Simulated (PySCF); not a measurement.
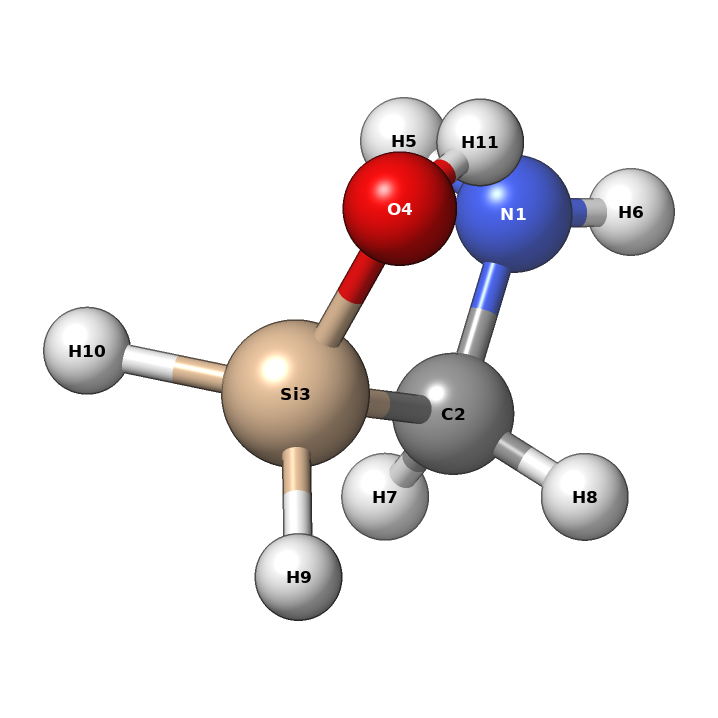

The computed structure is the end point of a PBE0-D3(BJ)/def2-SVP optimisation. No frequency run is at hand to confirm it as a minimum. Method: B3LYP/pcJ-1 indirect spin-spin coupling, non-relativistic, gas phase (PySCF 2.14.0). Isotopes: 13C, 1H, 15N, 17O, 29Si.

Give the spin–spin coupling constants of these pairs, with the number of bonds between them: N1/H6, Si3/O4, Si3/H11, N1/H9, N1/O4, Si3/H6.

| pair | bonds apart | J (Hz) |
| --- | --- | --- |
| N1, H6 | 1 | −68.5 |
| Si3, O4 | 1 | −33.8 |
| Si3, H11 | 2 | 4.5 |
| N1, H9 | 3 | −2.9 |
| N1, O4 | 3 | 1.5 |
| Si3, H6 | 3 | −15.1 |

Timing: the B3LYP/pcJ-1 indirect spin-spin coupling run behind this (11 atoms in its input) took 20 s of wall time on one thread (processor not recorded).
